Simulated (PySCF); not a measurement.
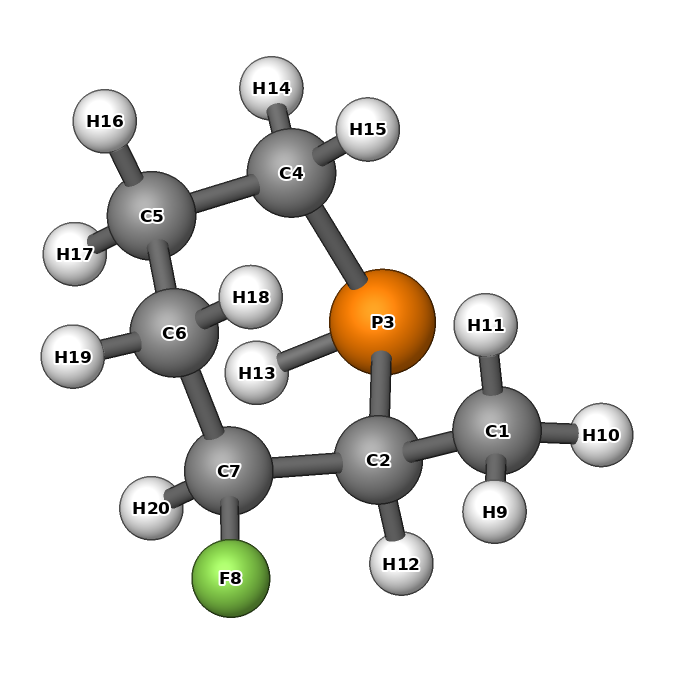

The thickness of each stick grows with its Mayer bond order. Computed geometry: GFN2-xTB optimisation. No frequency run is at hand to confirm it as a minimum. Method: PBE0/pcSseg-1 (PySCF 2.14.0).

Which bond between heavy atoms has the lowest Mayer bond order?

Answer. C7–F8, 0.86, at 1.389 Å.

List the Mayer bond orders of C1–C2, C2–P3, C2–C7, P3–C4, C4–C5, C5–C6, C6–C7, C7–F8 (bonds between heavy atoms, one of each equivalent set).

| bond | Mayer order | length (Å) |
| --- | --- | --- |
| C1–C2 | 1.00 | 1.527 |
| C2–P3 | 0.96 | 1.873 |
| C2–C7 | 0.98 | 1.528 |
| P3–C4 | 0.97 | 1.859 |
| C4–C5 | 1.02 | 1.525 |
| C5–C6 | 1.03 | 1.525 |
| C6–C7 | 1.01 | 1.523 |
| C7–F8 | 0.86 | 1.389 |

The geometry is semi-empirical. Around P such bond lengths and angles can be off by a tenth of an ångström or more and by several degrees, and values that hang on the shape move with them.

Cost: the PBE0/pcSseg-1 NMR shielding run behind this (20 atoms in its input) took 41 s of wall time on one thread of Arm Neoverse V2, with a peak memory of 0.9 GiB. The host was shared with other jobs.
